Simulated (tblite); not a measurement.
## Molecular dynamics, with input and output: C4H10AlB

System: C4H10AlB.
Method: GFN2-xTB Langevin dynamics, gas phase (tblite 0.8.0).

It belongs to a series of runs on one base structure; here: H on C replaced by BH2.

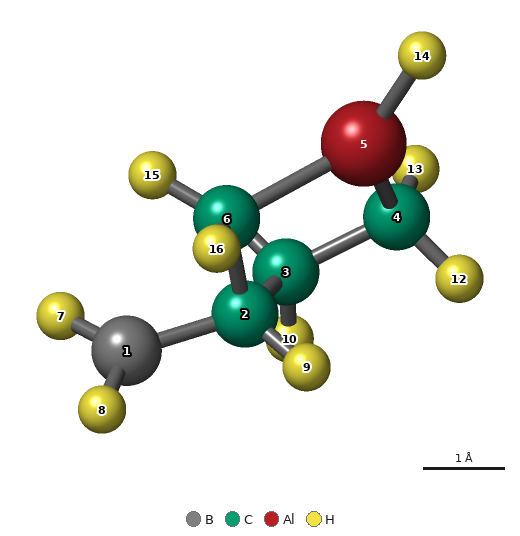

Fig. 1: The input geometry (ball-and-stick view, seen at a tilt; atoms are numbered from 1 in the order of the input). Sticks mark near contacts. Bond lengths as drawn: Al–C 1.99 to 2.00 Å, Al–H 1.54 Å, B–C 1.55 Å, B–H 1.17 Å, C–C 1.54 to 1.57 Å and C–H 1.09 to 1.10 Å.

Summary

| quantity | value |
| --- | --- |
| outcome | finished |
| mean temperature over the second half | 407 K |
| trajectory | 41 frames kept, 1000 fs |
| hardware | 1 CPU thread, shared host |
| wall time | 30 s |
| peak memory | 0.18 GiB |

The input
```
{"job": {"kind": "md", "xc": "GFN2-xTB", "basis": "xTB", "temperature": 400, "steps": 2000, "every": 50}, "charge": 0, "multiplicity": 1}
B     -2.121324     0.207961     0.315536
C     -0.614635    -0.101700     0.511403
C      0.082627    -1.143374    -0.379952
C      1.620764    -1.061459    -0.229108
Al     1.718654     0.928416    -0.159483
C     -0.223369     1.357176     0.070907
H     -2.624826     0.017493    -0.725134
H     -2.744956     0.683580     1.185560
H     -0.273886    -0.253295     1.541569
H     -0.288717    -2.138972    -0.122705
H     -0.193702    -0.948633    -1.420012
H      1.920189    -1.576717     0.693625
H      2.113923    -1.602596    -1.043125
H      2.894938     1.919570    -0.242809
H     -0.760846     1.638027    -0.844280
H     -0.512432     2.083467     0.836597
```

The first line tells a small driver script what to run in tblite; the rest is the geometry in Å.

Launch command:
```bash
OMP_NUM_THREADS=1 python <driver script> task.json out
```

The program's output
```
t/fs     T/K      E/eV
    0.0   325.3   -432.96524
   25.0   172.0   -432.57859
   50.0   227.1   -432.44368
   75.0   224.7   -432.52877
  100.0   275.9   -432.47102
  125.0   324.0   -432.45749
  150.0   290.8   -432.36658
  175.0   285.8   -432.49653
  200.0   293.6   -432.37775
  225.0   328.8   -432.09778
  250.0   419.2   -432.37586
  275.0   361.0   -432.12115
  300.0   288.4   -432.27241
  325.0   305.2   -432.13740
  350.0   476.3   -432.39077
  375.0   409.9   -432.20601
  400.0   268.5   -432.25748
  425.0   324.7   -432.30462
  450.0   287.2   -432.07687
  475.0   350.9   -432.28368
  500.0   471.7   -432.43116
  525.0   409.4   -432.35879
  550.0   427.0   -432.30610
  575.0   284.7   -432.06317
  600.0   430.9   -432.22397
  625.0   418.6   -432.16231
  650.0   383.7   -431.98164
  675.0   489.3   -432.10079
  700.0   404.0   -432.28460
  725.0   386.0   -432.34133
  750.0   362.2   -432.31953
  775.0   380.3   -432.38830
  800.0   561.1   -432.56612
  825.0   381.1   -432.17729
  850.0   347.7   -432.19550
  875.0   400.2   -432.29304
  900.0   377.5   -432.17031
  925.0   493.6   -432.35883
  950.0   435.9   -432.33216
  975.0   349.4   -432.25344
 1000.0   344.5   -432.08964
```

Trajectory as extended XYZ (Å, eV, eV/Å), 6 of the 41 frames kept, from step=0 to step=40
```
16
Properties=species:S:1:pos:R:3:forces:R:3 step=0 time_fs=0.0 energy=-432.96524 temperature=325.3
B    -2.1213    0.2080    0.3155    0.0000   0.0018   0.0012
C    -0.6146   -0.1017    0.5114    0.0003  -0.0034  -0.0001
C     0.0826   -1.1434   -0.3800    0.0008   0.0000  -0.0034
C     1.6208   -1.0615   -0.2291   -0.0045  -0.0003   0.0011
Al    1.7187    0.9284   -0.1595    0.0046   0.0004   0.0008
C    -0.2234    1.3572    0.0709   -0.0024  -0.0021   0.0014
H    -2.6248    0.0175   -0.7251   -0.0016  -0.0016  -0.0039
H    -2.7450    0.6836    1.1856    0.0035   0.0024   0.0016
H    -0.2739   -0.2533    1.5416    0.0029   0.0007  -0.0019
H    -0.2887   -2.1390   -0.1227    0.0021   0.0051  -0.0002
H    -0.1937   -0.9486   -1.4200   -0.0003  -0.0006  -0.0007
H     1.9202   -1.5767    0.6936    0.0003  -0.0011  -0.0058
H     2.1139   -1.6026   -1.0431   -0.0011  -0.0022   0.0086
H     2.8949    1.9196   -0.2428   -0.0058   0.0021   0.0001
H    -0.7608    1.6380   -0.8443    0.0003  -0.0009   0.0016
H    -0.5124    2.0835    0.8366    0.0010  -0.0001  -0.0004
16
Properties=species:S:1:pos:R:3:forces:R:3 step=8 time_fs=200.0 energy=-432.37775 temperature=293.6
B    -2.4903    0.4452    0.0370   -0.2658   0.0713   0.9037
C    -1.0896    0.0033    0.6280   -0.1669  -0.4877  -0.4276
C    -0.4544   -1.2889   -0.0222   -0.7665   0.0100   2.5118
C     1.0031   -1.4896    0.4003    1.3693  -0.1580  -1.0000
Al    1.5303    0.5188    0.3996    1.2059  -1.5886  -0.6910
C    -0.2328    1.2532    0.2898   -1.2069   1.9049   1.1418
H    -2.8986   -0.0181   -0.9558    0.0838   0.2033  -0.1021
H    -3.1990    1.1695    0.7055    0.5664  -0.4292  -0.5804
H    -1.1265   -0.1619    1.7071    0.2067   0.1568   0.0963
H    -1.0939   -2.1226    0.3608    0.4159   0.3375  -0.6375
H    -0.5723   -1.1423   -1.0453    0.0139  -0.2009  -1.7662
H     1.0779   -2.0672    1.3228   -0.1595   0.0402   0.1710
H     1.6047   -2.1553   -0.3611   -1.0583   1.1636   1.0051
H     2.8848    1.0961   -0.1653   -0.2263  -0.0019   0.3644
H    -0.4428    1.5953   -0.7391   -0.1534   0.1253   0.3213
H    -0.4978    2.1246    1.0301    0.1417  -1.1468  -1.3105
16
Properties=species:S:1:pos:R:3:forces:R:3 step=16 time_fs=400.0 energy=-432.25748 temperature=268.5
B    -3.0755    0.2146    0.4924   -0.8431   0.2403  -0.6244
C    -1.6544   -0.0211    1.0013    1.4083  -0.9494  -0.5241
C    -0.9818   -1.2901    0.2556    1.7955   2.6258   0.2711
C     0.3801   -1.5939    0.9462    0.8693   0.1272  -1.2921
Al    0.9510    0.2588    1.2913   -0.2024   1.1062  -0.1231
C    -0.7205    1.2135    0.6950   -0.7388   1.6152   1.0031
H    -3.1774    0.2549   -0.6769   -0.2157   0.0749   0.0041
H    -4.0468    0.3293    1.1562    0.3401   0.0223  -0.0314
H    -1.6080   -0.2805    2.0609    0.1967   0.2045   0.2624
H    -1.6260   -2.0873    0.2913   -1.5028  -1.8699   0.0825
H    -0.7902   -1.0018   -0.7967   -0.1888  -0.1587   0.4624
H     0.2476   -1.8588    1.9613   -0.6391  -0.8515   1.3885
H     1.0231   -2.4059    0.5186   -0.7839   0.5215  -0.0723
H     1.9771    1.0178    2.2301   -0.1365  -0.3537  -0.2791
H    -0.9991    1.7201   -0.2461    0.2811  -0.7765  -0.1734
H    -0.9851    2.1321    1.3823    0.3602  -1.5782  -0.3541
16
Properties=species:S:1:pos:R:3:forces:R:3 step=24 time_fs=600.0 energy=-432.22397 temperature=430.9
B    -2.7289    0.5806    0.3789   -0.3867   0.4084   1.9680
C    -1.5323   -0.2039    1.0363   -1.5997   0.7614   0.5284
C    -1.0436   -1.4047    0.3222    1.4566  -2.1123  -1.1323
C     0.3437   -1.9230    0.7845    0.6412   2.4997   1.6750
Al    0.9538    0.0810    1.0094    0.0788  -0.2483   0.3304
C    -0.7723    1.1865    0.7630    0.7969  -1.7709   0.8421
H    -3.1993    0.4729   -0.6824    0.3676  -0.0687  -0.1221
H    -3.2869    1.2595    1.2262    0.0189  -0.3134  -0.8743
H    -1.6269   -0.4717    2.1077    0.1395   0.4670  -0.3126
H    -1.6293   -2.3110    0.4120   -1.1908   0.2324   0.2913
H    -0.9715   -1.2650   -0.7598   -0.0395   0.4616  -0.1269
H     0.3082   -2.4332    1.7820   -0.1610   0.1730  -0.7383
H     0.8404   -2.5423    0.0888    0.3202  -0.7997  -0.7092
H     2.3426    0.6738    1.5318   -0.4943  -0.1663  -0.2633
H    -1.0254    1.4042   -0.2370   -0.0558   0.7436  -1.3836
H    -1.0699    2.0049    1.4215    0.1080  -0.2674   0.0273
16
Properties=species:S:1:pos:R:3:forces:R:3 step=32 time_fs=800.0 energy=-432.56612 temperature=561.1
B    -2.6811    0.3716    1.5710    0.7505  -0.5472  -0.1979
C    -1.2546   -0.2672    1.6383   -0.1724   1.1708   1.1884
C    -0.8330   -1.1933    0.5323    0.2651  -0.4946  -0.6655
C     0.5823   -1.7317    0.7936    0.4958  -0.3585  -1.4719
Al    1.2174    0.0558    1.2396    1.1546   0.6664  -0.1772
C    -0.3817    1.0854    1.6222   -1.2269   0.4659   0.3909
H    -3.3079    0.3419    0.6103   -0.1869   0.0451  -0.6410
H    -3.1178    0.8775    2.4838   -0.3586   0.4776   0.9478
H    -1.0095   -0.7432    2.6072   -0.1853  -0.0633  -0.2132
H    -1.5492   -2.0060    0.4843   -0.2367  -0.2143  -0.2293
H    -0.7780   -0.6932   -0.4397   -0.4820   0.2021   0.0236
H     0.5275   -2.3586    1.6329   -0.0313  -1.0915   1.5586
H     0.9207   -2.4294   -0.0174   -0.1227   0.7166   0.2908
H     2.5405    0.8236    1.3579    0.1730  -0.2105  -0.0055
H    -0.9038    1.7798    0.9534    0.2841   0.0294  -0.2859
H    -0.3942    1.6578    2.5963   -0.1203  -0.7941  -0.5128
16
Properties=species:S:1:pos:R:3:forces:R:3 step=40 time_fs=1000.0 energy=-432.08964 temperature=344.5
B    -2.7259    1.1599    2.0965    1.1406  -0.9055   0.3729
C    -1.4905    0.1573    1.7688   -0.2553  -0.1336   1.5577
C    -1.4797   -0.8063    0.5687   -1.0242  -0.0039  -0.1280
C    -0.0968   -1.5238    0.3848   -0.4806   0.0483   1.1859
Al    1.0917    0.0072    0.8842   -1.7201   0.2013   0.6147
C    -0.4222    1.3131    1.5108    0.4475  -2.2772  -0.3079
H    -3.2286    1.5126    1.1201   -0.5613   0.4574  -0.0403
H    -2.9818    1.5214    3.2441    0.2647  -0.3439  -1.2693
H    -1.2329   -0.4989    2.6488    0.2235   0.8285  -0.3979
H    -2.4587   -1.3922    0.4456    1.4956   0.0439   0.7987
H    -1.5927   -0.1119   -0.2391    0.2740   0.3545  -1.0938
H     0.0818   -2.5491    0.8212   -0.6924   0.9529  -0.1491
H    -0.0244   -1.6350   -0.6594    0.2714  -0.5965  -1.5371
H     2.5824   -0.0836    0.8708    0.7096   0.2316  -0.0284
H    -0.8056    2.0059    0.8094   -0.5192   0.5353  -1.2854
H    -0.2955    1.9192    2.3544    0.4264   0.6068   1.7073
```

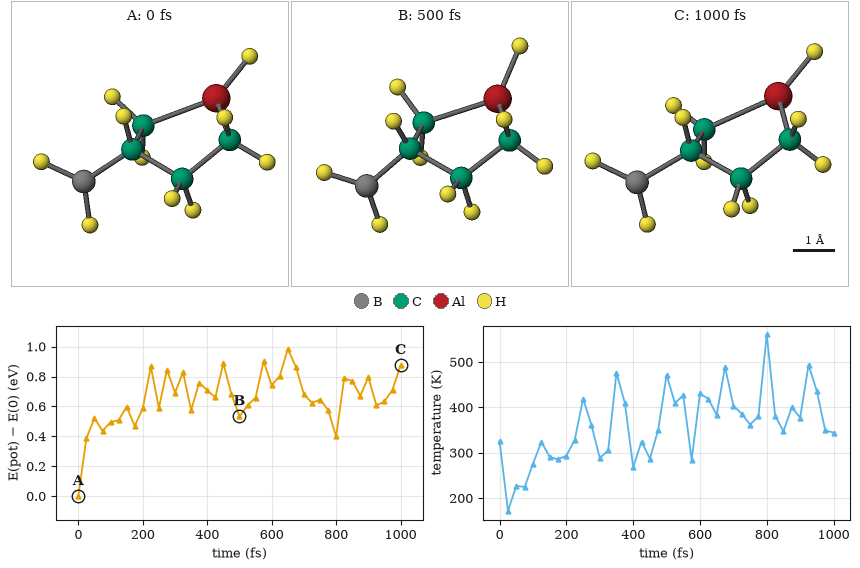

Fig. 2: Frames of the molecular dynamics (ball-and-stick, seen at a tilt) above the curves, on which the letters mark them. The trajectory kept here has 41 frames over 1000 fs. The temperature starts at 325 K, ranges from 172 to 561 K and averages 407 K over the second half. The potential energy ends 0.876 eV above its first value. After an unweighted best fit of the last frame on the first, the root-mean-square displacement is 0.20 Å, and H14 has moved furthest (0.39 Å).

Hardware used: one thread of Intel Xeon at 2.5 GHz. The machine was shared with other jobs.
